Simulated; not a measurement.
# Ca2O: one candidate structure

Where does Ca2O go from the start given, cubic Laves (C15) type (Fd-3m, No. 227)?

Program: an electronic-structure code. Level of theory: DFT PBE, scalar-relativistic, plane waves, PAW. These are calculated values, not measurements.

3 further runs of the same task are left out: 1 that didn't finish, 2 set aside as unsound or not needed.

### 1 The structure to begin with

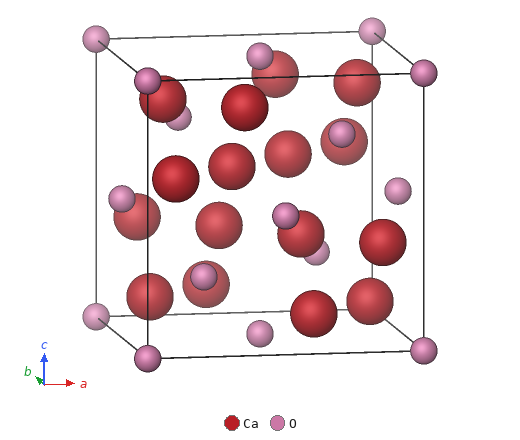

Start, viewed slightly off an axis; calcium red, oxygen pink. Atoms on the faces are drawn again on the opposite ones. The cell drawn here is the conventional one.

Structure file:

```cif
data_structure
_symmetry_space_group_name_H-M 'P 1'
_symmetry_Int_Tables_number 1
_cell_length_a 5.6725
_cell_length_b 5.6725
_cell_length_c 5.6725
_cell_angle_alpha 60.000
_cell_angle_beta 60.000
_cell_angle_gamma 60.000
_cell_volume 129.07
loop_
_atom_site_label
_atom_site_type_symbol
_atom_site_fract_x
_atom_site_fract_y
_atom_site_fract_z
_atom_site_occupancy
Ca1 Ca 0.62500 0.62500 0.62500 1
Ca2 Ca 0.12500 0.62500 0.62500 1
Ca3 Ca 0.62500 0.62500 0.12500 1
Ca4 Ca 0.62500 0.12500 0.62500 1
O1 O 0.00000 0.00000 0.00000 1
O2 O 0.25000 0.25000 0.25000 1
```

### 2 A first look at the start

File input.yaml:

```yaml
crystal:
  lattice:
    - [0.0, 4.0110843471, 4.0110843471]
    - [4.0110843471, 0.0, 4.0110843471]
    - [4.0110843471, 4.0110843471, 0.0]
  atoms:
    - { symbol: Ca, position: [0.625, 0.625, 0.625] }
    - { symbol: Ca, position: [0.125, 0.625, 0.625] }
    - { symbol: Ca, position: [0.625, 0.625, 0.125] }
    - { symbol: Ca, position: [0.625, 0.125, 0.625] }
    - { symbol: O, position: [0.0, 0.0, 0.0] }
    - { symbol: O, position: [0.25, 0.25, 0.25] }
basis:
  ecutwfc: 420
kpoints:
  mp_grid: { grid: [4, 4, 4] }
hamiltonian:
  xc: pbe
scf:
  occupations: { method: gaussian, width: 0.1 }
  lower_state_search: "off"
output:
  forces: true
  stress: true
  eigenvalues: true
```

Command:

```bash
> dft run input.yaml --threads 1 --pin off --max-ram 2560MiB --backend cpu --events-out ev --progress --plain --runs-dir out
```

The log of the run, cut to the lines that bear on the results:

```text
[...]
SCF converged after 7 iterations
Free energy (F): -8393.634296 eV
[...]
E sigma→0 (E₀):  -8393.612803 eV
Entropy (-TS):   -0.042987 eV (-7.165 meV/atom)
Fermi energy:    7.898222 eV
[...]
--- Forces (eV/Å), atoms counted from 1 ---
  atom   1  Ca     0.00000000    -0.00000000    -0.00000000
  atom   2  Ca     0.00000000    -0.00000000     0.00000000
  atom   3  Ca     0.00000000    -0.00000000     0.00000000
  atom   4  Ca     0.00000000    -0.00000000     0.00000000
  atom   5  O      0.00000000     0.00000000    -0.00000000
  atom   6  O     -0.00000000     0.00000000    -0.00000000
[...]
--- Stress (GPa, compression-positive) ---
        3.749735       0.000000       0.000000
        0.000000       3.749735      -0.000000
        0.000000      -0.000000       3.749735
  P = ⅓ Tr σ = 3.7497 GPa (37.497 kbar)
--- Band table (eV; the first three rows and the last of 8) ---
[...]
```

Wall time 1.9 s (1 thread of Intel Xeon Platinum 8488C (Sapphire Rapids), shared host); peak memory 0.39 GiB.

From the probe: pressure 3.7 GPa, largest force 0.00 eV/Å, gap on this mesh none (metal). The gap decides the next run's mesh: 8×8×8 points.

### 3 Relaxing cell and atoms

Edit input.yaml of step 2 so:

```diff
@@ -15,3 +15,3 @@
 kpoints:
-  mp_grid: { grid: [4, 4, 4] }
+  mp_grid: { grid: [8, 8, 8] }
 hamiltonian:
@@ -20,3 +20,2 @@
   occupations: { method: gaussian, width: 0.1 }
-  lower_state_search: "off"
 output:
@@ -25 +24,6 @@
   eigenvalues: true
+relax:
+  adjacent_minimum: "off"
+  f_tol: 0.01
+  max_steps: 80
+  cell: { stress_tol: 0.05 }
```

Command:

```bash
> dft run input.yaml --threads 1 --pin off --max-ram 2560MiB --backend cpu --events-out ev --progress --plain --runs-dir out
```

The log of the run:

```text
Warning: RAYON_NUM_THREADS=1 ignored (pool sized by the plan → 1); use --threads N
Engine: dft, x86_64-unknown-linux-gnu
Pseudopotentials: kind: paw
Pseudopotential: Ca, paw, valence charge 10, recommended cutoff 420 eV (normal), Ca.paw
Pseudopotential: O, paw, valence charge 6, recommended cutoff 420 eV (normal), O.paw
Functional definition: PBE
  parameter kappa = 0.804
  parameter beta = 0.06672455060314922
  exchange = pbe_x(kappa = kappa, mu = beta*pi^2/3)
  correlation = pbe_c(beta = beta)
Crystal: 6 atoms, lattice volume = 129.067 Å³
Basis set: ecut = 420 eV, 2565 PW (Γ), exchange–correlation on 80×80×80 points (8 copies of the dense FFT grid, shifted against one another)
Bands: 32, of which v1, the nominal top of the filled ones, is band 26 counted from 1 (25 counted from 0)
Symmetry: 48 space group operations
Space group: Fd-3m (ITA 227), of the structure as read, at distance tolerance 5.1e-5 Å
k-points: 29 of 512
Non-local potential: Ca, projectors of the file, l = 0: 3, l = 1: 2, l = 2: 2
Non-local potential: O, projectors of the file, l = 0: 2, l = 1: 2, l = 2: 1
PAW form: soft (Blöchl's): semilocal exchange-correlation on the pseudo side does not see the compensation charge
PAW one-centre angular grid: Ca, 110 points (default); XC on 64 Gauss nodes
PAW one-centre angular grid: O, 110 points (default); XC on 64 Gauss nodes
Initial density: superposition of atomic densities (neutral atoms: chi_scale 0, normalization atom), corrected by the library's trained network
Initial wavefunctions: pseudopotential atomic-orbital guess
Functional: x = pbe(κ = 0.804, μ = 0.2195149727645171), c = pbe(β = 0.06672455060314922)
SCF iter   1: F=—  HF=-8393.662815 eV  |F-HF|=—  |Δ(HF+E_count)|=         —  Δρ=4.63e-3  dr2=3.26e-2  ethr=1.77e-3  ⟨swp⟩=9.4  Hψ=4653  notcnv=0
preconditioner: auto → Kerker (q_TF=auto, 2.345 Å⁻¹)  [metal: Δε(μ)=0.003 eV  Ē_g=2.998 eV  σ=0.100 eV  W_gap=0.02  n_scr=26 (ndim 8)  ℏωp=13.1 eV  f_vac=0.000  D(μ)=6.39/eV (n_scr^D=58)]
SCF iter   2: F=—  HF=-8393.663383 eV  |F-HF|=—  |Δ(HF+E_count)|=   5.68e-4  Δρ=3.40e-3  dr2=9.26e-3  ethr=6.27e-5  ⟨swp⟩=2.0  Hψ=1344  notcnv=0
SCF iter   3: F=—  HF=-8393.662856 eV  |F-HF|=—  |Δ(HF+E_count)|=   5.27e-4  Δρ=1.68e-3  dr2=7.05e-3  ethr=1.78e-5  ⟨swp⟩=2.0  Hψ=1192  notcnv=0
SCF iter   4: F=—  HF=-8393.662239 eV  |F-HF|=—  |Δ(HF+E_count)|=   6.17e-4  Δρ=4.99e-4  dr2=4.90e-4  ethr=1.36e-5  ⟨swp⟩=2.1  Hψ=1152  notcnv=0
SCF iter   5: F=—  HF=-8393.662217 eV  |F-HF|=—  |Δ(HF+E_count)|=   2.11e-5  Δρ=2.31e-4  dr2=1.52e-4  ethr=9.42e-7  ⟨swp⟩=2.0  Hψ=1194  notcnv=0
SCF iter   6: F=—  HF=-8393.662211 eV  |F-HF|=—  |Δ(HF+E_count)|=   6.78e-6  Δρ=8.93e-5  dr2=1.74e-5  ethr=2.93e-7  ⟨swp⟩=2.0  Hψ=1155  notcnv=0
SCF iter   7: F=—  HF=-8393.662211 eV  |F-HF|=—  |Δ(HF+E_count)|=   4.13e-7  Δρ=2.48e-5  dr2=1.25e-6  ethr=3.34e-8  ⟨swp⟩=2.0  Hψ=1069  notcnv=0
SCF iter   8: F=-8393.662211 eV  HF=-8393.662211 eV  |F-HF|=4.18e-10  |Δ(HF+E_count)|=   2.40e-8  Δρ=2.60e-6  dr2=1.15e-8  ethr=1.92e-10  ⟨swp⟩=5.6  Hψ=3561  notcnv=0
SCF 1 converged in 8 iterations: F = -8393.662211 eV  dr2 = 1.15e-8
relax step   1: F+E_penalty+E_count = -8393.66221110 eV  Δ(F+E_penalty+E_count) = +0.000e0 eV  max|allowed force component| = 1.696e-17 eV/Å  Δτ_max = 0.0000 Å  P = +3.663 GPa  Ω = 129.067 Å³  (8 SCF iters, dr2 threshold 1.00e-7 eV, accepted)
Crystal: 6 atoms, lattice volume = 144.017 Å³
Basis set: ecut = 420 eV, 2741 PW (Γ), exchange–correlation on 80×80×80 points (8 copies of the dense FFT grid, shifted against one another)
Initial density: handed on by an earlier stage of this run
Initial wavefunctions: those handed on with the density
SCF iter   1: F=—  HF=-8394.384369 eV  |F-HF|=—  |Δ(HF+E_count)|=         —  Δρ=3.42e-2  dr2=3.28e0  ethr=3.10e-3  ⟨swp⟩=6.4  Hψ=3568  notcnv=0
preconditioner: auto → Kerker (q_TF=auto, 2.302 Å⁻¹)  [metal: Δε(μ)=0.053 eV  Ē_g=3.330 eV  σ=0.100 eV  W_gap=0.29  n_scr=26 (ndim 8)  ℏωp=12.4 eV  f_vac=0.000  D(μ)=5.95/eV (n_scr^D=58)]
SCF iter   2: F=—  HF=-8394.128646 eV  |F-HF|=—  |Δ(HF+E_count)|=   2.56e-1  Δρ=3.39e-2  dr2=1.43e0  ethr=3.10e-3  ⟨swp⟩=2.1  Hψ=1613  notcnv=0  defer=12
SCF iter   3: F=—  HF=-8393.952780 eV  |F-HF|=—  |Δ(HF+E_count)|=   1.76e-1  Δρ=6.38e-3  dr2=2.16e-1  ethr=2.74e-3  ⟨swp⟩=2.0  Hψ=1447  notcnv=0  defer=11
SCF iter   4: F=—  HF=-8393.897497 eV  |F-HF|=—  |Δ(HF+E_count)|=   5.53e-2  Δρ=7.70e-3  dr2=1.24e-1  ethr=4.15e-4  ⟨swp⟩=2.2  Hψ=1315  notcnv=0  defer=12
SCF iter   5: F=—  HF=-8393.886425 eV  |F-HF|=—  |Δ(HF+E_count)|=   1.11e-2  Δρ=1.12e-3  dr2=2.31e-3  ethr=2.38e-4  ⟨swp⟩=1.0  Hψ=1160  notcnv=0  defer=12
SCF iter   6: F=—  HF=-8393.886785 eV  |F-HF|=—  |Δ(HF+E_count)|=   3.60e-4  Δρ=4.14e-4  dr2=6.63e-4  ethr=4.45e-6  ⟨swp⟩=2.0  Hψ=1196  notcnv=0  defer=12
SCF iter   7: F=—  HF=-8393.886778 eV  |F-HF|=—  |Δ(HF+E_count)|=   6.36e-6  Δρ=2.19e-4  dr2=1.67e-4  ethr=1.28e-6  ⟨swp⟩=1.6  Hψ=943  notcnv=0  defer=12
SCF iter   8: F=—  HF=-8393.886778 eV  |F-HF|=—  |Δ(HF+E_count)|=   3.70e-7  Δρ=9.29e-5  dr2=2.53e-5  ethr=3.21e-7  ⟨swp⟩=1.8  Hψ=989  notcnv=0  defer=12
SCF iter   9: F=-8393.886775 eV  HF=-8393.886775 eV  |F-HF|=2.75e-7  |Δ(HF+E_count)|=   2.81e-6  Δρ=1.16e-5  dr2=3.31e-7  ethr=1.15e-9  ⟨swp⟩=6.8  Hψ=3818  notcnv=0
SCF 2 converged in 9 iterations: F = -8393.886775 eV  dr2 = 3.31e-7
relax step   2: F+E_penalty+E_count = -8393.88677473 eV  Δ(F+E_penalty+E_count) = -2.246e-1 eV  max|allowed force component| = 6.322e-17 eV/Å  Δτ_max = 0.0000 Å  P = +1.607 GPa  Ω = 144.017 Å³  energy of the carried Pulay correction = -1.626e-2 eV  (9 SCF iters, dr2 threshold 6.00e-7 eV, accepted)
Crystal: 6 atoms, lattice volume = 158.310 Å³
Basis set: ecut = 420 eV, 3119 PW (Γ), exchange–correlation on 80×80×80 points (8 copies of the dense FFT grid, shifted against one another)
SCF iter   1: F=—  HF=-8394.339410 eV  |F-HF|=—  |Δ(HF+E_count)|=         —  Δρ=3.04e-2  dr2=2.86e0  ethr=3.10e-3  ⟨swp⟩=6.7  Hψ=3564  notcnv=0
preconditioner: auto → Kerker (q_TF=auto, 2.266 Å⁻¹)  [metal: Δε(μ)=0.032 eV  Ē_g=3.003 eV  σ=0.100 eV  W_gap=0.18  n_scr=26 (ndim 8)  ℏωp=11.8 eV  f_vac=0.000  D(μ)=5.56/eV (n_scr^D=50)]
SCF iter   2: F=—  HF=-8394.219598 eV  |F-HF|=—  |Δ(HF+E_count)|=   1.20e-1  Δρ=3.68e-2  dr2=2.11e0  ethr=3.10e-3  ⟨swp⟩=2.2  Hψ=1610  notcnv=0  defer=18
SCF iter   3: F=—  HF=-8394.001061 eV  |F-HF|=—  |Δ(HF+E_count)|=   2.19e-1  Δρ=6.00e-3  dr2=1.51e-1  ethr=3.10e-3  ⟨swp⟩=2.0  Hψ=1366  notcnv=0  defer=13
SCF iter   4: F=—  HF=-8393.980785 eV  |F-HF|=—  |Δ(HF+E_count)|=   2.03e-2  Δρ=1.13e-2  dr2=3.28e-1  ethr=2.91e-4  ⟨swp⟩=2.1  Hψ=1390  notcnv=0  defer=17
SCF iter   5: F=—  HF=-8393.952079 eV  |F-HF|=—  |Δ(HF+E_count)|=   2.87e-2  Δρ=1.15e-3  dr2=3.64e-3  ethr=2.91e-4  ⟨swp⟩=1.6  Hψ=1182  notcnv=0  defer=18
SCF iter   6: F=—  HF=-8393.952492 eV  |F-HF|=—  |Δ(HF+E_count)|=   4.13e-4  Δρ=1.71e-4  dr2=8.53e-5  ethr=6.99e-6  ⟨swp⟩=2.0  Hψ=1107  notcnv=0  defer=18
SCF iter   7: F=—  HF=-8393.952584 eV  |F-HF|=—  |Δ(HF+E_count)|=   9.19e-5  Δρ=1.30e-4  dr2=4.73e-5  ethr=1.64e-7  ⟨swp⟩=2.0  Hψ=1216  notcnv=0  defer=18
SCF iter   8: F=—  HF=-8393.952585 eV  |F-HF|=—  |Δ(HF+E_count)|=   1.23e-6  Δρ=4.26e-5  dr2=6.12e-6  ethr=9.10e-8  ⟨swp⟩=2.0  Hψ=1025  notcnv=0  defer=18
SCF iter   9: F=—  HF=-8393.952585 eV  |F-HF|=—  |Δ(HF+E_count)|=   3.80e-7  Δρ=1.72e-5  dr2=9.69e-7  ethr=1.18e-8  ⟨swp⟩=1.6  Hψ=932  notcnv=0  defer=18
SCF iter  10: F=-8393.952585 eV  HF=-8393.952585 eV  |F-HF|=5.49e-10  |Δ(HF+E_count)|=   8.52e-8  Δρ=9.20e-7  dr2=2.07e-9  ethr=1.15e-9  ⟨swp⟩=7.9  Hψ=3296  notcnv=0
SCF 3 converged in 10 iterations: F = -8393.952585 eV  dr2 = 2.07e-9
relax step   3: F+E_penalty+E_count = -8393.95258461 eV  Δ(F+E_penalty+E_count) = -6.581e-2 eV  max|allowed force component| = 5.320e-17 eV/Å  Δτ_max = 0.0000 Å  P = +0.223 GPa  Ω = 158.310 Å³  energy of the carried Pulay correction = -3.023e-2 eV  (10 SCF iters, dr2 threshold 6.00e-7 eV, accepted)
[... 12 lines left out ...]
relax step   4: F+E_penalty+E_count = -8393.95180412 eV  Δ(F+E_penalty+E_count) = +7.805e-4 eV  max|allowed force component| = 6.900e-17 eV/Å  Δτ_max = 0.0000 Å  P = -0.028 GPa  Ω = 160.886 Å³  energy of the carried Pulay correction = -3.261e-2 eV  (7 SCF iters, dr2 threshold 1.25e-7 eV, accepted)
[... 12 lines left out ...]
relax step   5: F+E_penalty+E_count = -8394.05894620 eV  Δ(F+E_penalty+E_count) = -1.071e-1 eV  max|allowed force component| = 5.320e-17 eV/Å  Δτ_max = 0.0000 Å  P = +0.858 GPa  Ω = 160.886 Å³  stress off target by 8.58e-1 GPa  SCF on the basis re-selected at this cell (its energy is not comparable with the rows above)  (7 SCF iters)
[... 13 lines left out ...]
relax step   6: F+E_penalty+E_count = -8394.07915561 eV  Δ(F+E_penalty+E_count) = -2.021e-2 eV  max|allowed force component| = 6.958e-17 eV/Å  Δτ_max = 0.0000 Å  P = +0.223 GPa  Ω = 169.995 Å³  energy of the carried Pulay correction = -1.109e-2 eV  (7 SCF iters, dr2 threshold 6.00e-7 eV, accepted)
[... 12 lines left out ...]
relax step   7: F+E_penalty+E_count = -8394.07568976 eV  Δ(F+E_penalty+E_count) = +3.466e-3 eV  max|allowed force component| = 7.170e-17 eV/Å  Δτ_max = 0.0000 Å  P = -0.035 GPa  Ω = 173.435 Å³  energy of the carried Pulay correction = -1.656e-2 eV  (7 SCF iters, dr2 threshold 1.24e-7 eV, accepted)
iter 1 solved again at ethr=7.76e-6 eV; its pass at ethr=3.10e-3 eV (dr2=4.03e-3 eV) is discarded
SCF iter   1: F=—  HF=-8394.093113 eV  |F-HF|=—  |Δ(HF+E_count)|=         —  Δρ=4.35e-4  dr2=9.07e-5  ethr=7.76e-6  ⟨swp⟩=3.9  Hψ=7115  notcnv=0
eigensolver tolerance schedule: the retry pair's looser diagonalisation over-reported the residual by 43.48 of it (diagonalisation noise at 0.12 of the residual, at the tolerance the schedule requests for it); recorded, not acted on — ethr = c·dr2/N_el stays at c = 1.0e-1
preconditioner: auto → Kerker (q_TF=auto, 2.232 Å⁻¹)  [metal: Δε(μ)=0.038 eV  Ē_g=2.316 eV  σ=0.100 eV  W_gap=0.21  n_scr=26 (ndim 8)  ℏωp=11.3 eV  f_vac=0.000  D(μ)=3.91/eV (n_scr^D=26)]
SCF iter   2: F=—  HF=-8394.093398 eV  |F-HF|=—  |Δ(HF+E_count)|=   2.84e-4  Δρ=1.87e-4  dr2=9.88e-6  ethr=1.74e-7  ⟨swp⟩=2.0  Hψ=1204  notcnv=0
SCF iter   3: F=—  HF=-8394.093517 eV  |F-HF|=—  |Δ(HF+E_count)|=   1.20e-4  Δρ=7.73e-5  dr2=1.56e-6  ethr=1.90e-8  ⟨swp⟩=2.0  Hψ=1196  notcnv=0
SCF iter   4: F=—  HF=-8394.093641 eV  |F-HF|=—  |Δ(HF+E_count)|=   1.24e-4  Δρ=2.13e-5  dr2=1.07e-7  ethr=3.01e-9  ⟨swp⟩=2.0  Hψ=1204  notcnv=0
SCF iter   5: F=—  HF=-8394.093643 eV  |F-HF|=—  |Δ(HF+E_count)|=   1.23e-6  Δρ=3.77e-6  dr2=1.22e-8  ethr=2.06e-10  ⟨swp⟩=2.0  Hψ=1316  notcnv=0
SCF iter   6: F=—  HF=-8394.093643 eV  |F-HF|=—  |Δ(HF+E_count)|=   2.90e-8  Δρ=4.68e-7  dr2=4.42e-10  ethr=2.35e-11  ⟨swp⟩=2.1  Hψ=1258  notcnv=0
SCF iter   7: F=-8394.093643 eV  HF=-8394.093643 eV  |F-HF|=1.09e-11  |Δ(HF+E_count)|=  3.89e-10  Δρ=6.79e-8  dr2=7.95e-12  ethr=1.00e-12  ⟨swp⟩=5.0  Hψ=3300  notcnv=0
SCF 8 converged in 7 iterations: F = -8394.093643 eV  dr2 = 7.95e-12
relax step   8: F+E_penalty+E_count = -8394.09364259 eV  Δ(F+E_penalty+E_count) = -1.795e-2 eV  max|allowed force component| = 6.014e-17 eV/Å  Δτ_max = 0.0000 Å  P = +0.001 GPa  Ω = 173.435 Å³  stress off target by 9.90e-4 GPa  SCF on the basis re-selected at this cell (its energy is not comparable with the rows above)  (7 SCF iters)
basis re-selected at this cell: Δ(F+E_penalty+E_count) = -1.795e-2 eV, ΔP = +0.036 GPa vs the last step (what re-selecting the basis moved, of the pressure what is left beyond the Pulay correction that the steps carried, after the strain that the cell walked since its last selection, with what the two solves' SCF thresholds leave and, on support functions, any second-order correction that the steps lacked; it is no measure of the basis error at this ecutwfc). This SCF's stress stands 9.90e-4 GPa from its target on what of the cell is left free (relax.cell.stress_tol is 5.00e-2 GPa) and its largest allowed force component is 6.01e-17 eV/Å (relax.f_tol is 1.00e-2 eV/Å): within both
SCF converged after 7 iterations
Free energy (F): -8394.093643 eV
Harris-Foulkes:  -8394.093643 eV  (|F-HF|=1.09e-11)
Internal energy: -8394.074100 eV  (E = F + TS)
E sigma→0 (E₀):  -8394.083871 eV
Entropy (-TS):   -0.019542 eV (-3.257 meV/atom)
Fermi energy:    4.853877 eV
--- Per-component energies (eV) ---
  E_band       = -722.631772
  E_kinetic    = 1449.047050
  E_local      = -4131.106599  (includes V_loc(G=0)·N_el)
  E_nonlocal   = 353.768876
  E_hartree    = 1399.048023
  E_xc         = -691.784399
  E_vxc        = -866.424011  (∫ρ·V_xc dr)
  E_paw        = -3746.450240  (= ΣΔE_a)
  E_vpaw       = -326.017638  (= ΣTr[D̂ρ^β])
  E_aug_tail   = 0.004457  (compensation charges beyond the density's cutoff)
  E_ewald      = -3026.601267
  E_smearing   = -0.019542  (= −TS)
  E_closure    = 0.000000  (closes the sum)
  Σ components = -8394.093643   (vs F -8394.093643, Δ=0.00e0)
--- Forces (eV/Å), atoms counted from 1 ---
  atom   1  Ca     0.00000000     0.00000000     0.00000000
  atom   2  Ca    -0.00000000     0.00000000     0.00000000
  atom   3  Ca     0.00000000     0.00000000    -0.00000000
  atom   4  Ca    -0.00000000     0.00000000    -0.00000000
  atom   5  O     -0.00000000    -0.00000000    -0.00000000
  atom   6  O      0.00000000     0.00000000     0.00000000
  max |Σ_I F_I| component: 2.78e-17 eV/Å
--- Stress (GPa, compression-positive) ---
        0.000990       0.000000      -0.000000
        0.000000       0.000990       0.000000
       -0.000000       0.000000       0.000990
  P = ⅓ Tr σ = 0.0010 GPa (0.010 kbar)
--- Band table (eV; the first three rows and the last of 29) ---
  k-point 0: bands = ["-37.3371", "-37.1984", "-37.1984", "-37.1984", "-18.8581", "-18.5204", "-18.5204", "-18.5204", "-18.4190", "-18.4190", "-18.1108", "-18.1108", "-18.1108", "-17.9111", "-17.9111", "-17.9111", "-10.6222", "-10.5217", "1.6977", "3.2402", "3.2402", "3.2402", "3.7673", "3.7673", "3.7673", "4.6046", "4.7532", "4.7532", "4.7532", "6.0879", "6.0879", "6.7092"]
  k-point 1: bands = ["-37.3333", "-37.2024", "-37.1984", "-37.1984", "-18.8363", "-18.5143", "-18.5109", "-18.5109", "-18.4141", "-18.4141", "-18.1221", "-18.1221", "-18.1108", "-17.9429", "-17.9152", "-17.9152", "-10.6187", "-10.5246", "1.7626", "3.2471", "3.2471", "3.2566", "3.7091", "3.7581", "3.7581", "4.6878", "4.8327", "4.8327", "4.8775", "6.1223", "6.1223", "6.5518"]
  k-point 2: bands = ["-37.3228", "-37.2132", "-37.1984", "-37.1984", "-18.7813", "-18.4905", "-18.4903", "-18.4903", "-18.3943", "-18.3943", "-18.1564", "-18.1564", "-18.1108", "-18.0314", "-17.9241", "-17.9241", "-10.6094", "-10.5323", "1.9098", "3.2641", "3.2641", "3.2979", "3.7305", "3.7414", "3.7414", "4.7079", "5.0324", "5.0324", "5.2689", "6.1206", "6.2250", "6.2250"]
  k-point 28: bands = ["-37.2684", "-37.2684", "-37.1985", "-37.1985", "-18.5213", "-18.5213", "-18.4256", "-18.4256", "-18.2982", "-18.2982", "-18.2902", "-18.2902", "-18.1712", "-18.1712", "-17.9832", "-17.9832", "-10.5691", "-10.5691", "2.6680", "2.6680", "3.3948", "3.3948", "3.8512", "3.8512", "4.2490", "4.2490", "5.5514", "5.5514", "6.2318", "6.2318", "6.2908", "6.2908"]
--- Relaxed structure (6 steps of the walk, 6 accepted, 2 SCFs on fresh bases) ---
  F+E_penalty+E_count = -8394.09364259 eV   max|allowed force component| = 6.014e-17 eV/Å   (the final SCF, on the basis selected at the relaxed cell)
  cell:  # Å, volume = 173.4352 Å³
    - [2.0986563560488715e-33, 4.426248364441997, 4.426248364441997]
    - [4.426248364441997, 1.4267041692107656e-33, 4.426248364441997]
    - [4.426248364441997, 4.426248364441997, 1.7133188460611425e-33]
  atoms:
    - { symbol: Ca, position: [0.625, 0.625, 0.625] }
    - { symbol: Ca, position: [0.125, 0.625, 0.625] }
    - { symbol: Ca, position: [0.625, 0.625, 0.125] }
    - { symbol: Ca, position: [0.625, 0.125, 0.625] }
    - { symbol: O, position: [-4.7902658727913716e-34, 2.5320512640048368e-34, 4.24571855156959e-34] }
    - { symbol: O, position: [0.25, 0.25, 0.25] }
```

It took 53 s on 1 thread of Intel Xeon Platinum 8488C (Sapphire Rapids), shared host; peak memory 0.5 GiB.

Step by step:

| step | E - E(step 1) (eV/cell) | largest force component (eV/Å) | pressure (GPa) | volume (Å³) |
| --- | --- | --- | --- | --- |
| 1 | 0.0000 | 0.0000 | 3.66 | 129.07 |
| 2 | -0.2246 | 0.0000 | 1.61 | 144.02 |
| 3 | -0.2904 | 0.0000 | 0.22 | 158.31 |
| 4 | -0.2896 | 0.0000 | -0.03 | 160.89 |
| 5 | -0.3967 | 0.0000 | 0.86 | 160.89 |
| 6 | -0.4169 | 0.0000 | 0.22 | 169.99 |
| 7 | -0.4135 | 0.0000 | -0.04 | 173.44 |
| 8 | -0.4314 | 0.0000 | 0.00 | 173.44 |

Step 1 is the start. Steps 5, 8 each repeat the geometry before them on a plane-wave basis chosen anew, so the energy can jump there without any move. The walk judges its steps with a correction for the finite basis (Pulay term) that this column leaves out, so accepted steps can climb here and lower ones be refused.

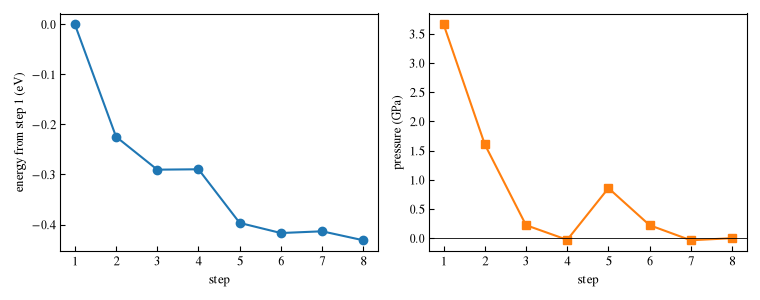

Energy and pressure along the relaxation.

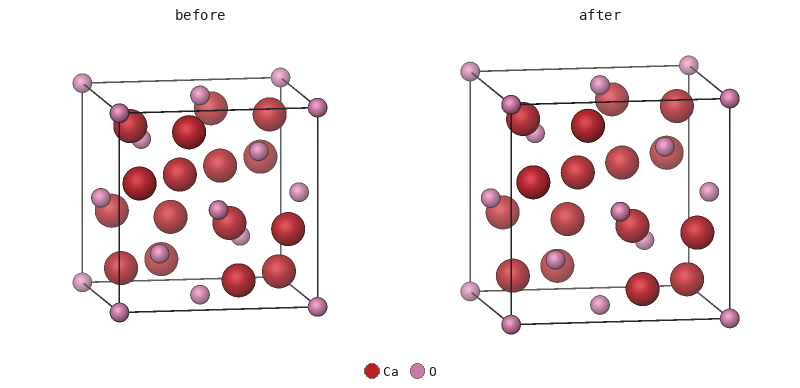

The structure before (left) and after (right) the relaxation, drawn at the same scale.

Lengths and angles in the start's conventional setting:

|  | before | after | change |
| --- | --- | --- | --- |
| a (Å) | 8.022 | 8.852 | +10.4 % |
| b (Å) | 8.022 | 8.852 | +10.4 % |
| c (Å) | 8.022 | 8.852 | +10.4 % |
| volume (Å³/atom) | 21.51 | 28.91 | +34.4 % |
| shortest distance (Å) | 2.836 | 3.130 | +10.4 % |
| space group (0.01 Å) | Fd-3m | Fd-3m | same |

The run keeps the 48 symmetry operations of the start, so it could not have lowered the symmetry.

(Continued in part 2 of 2.)
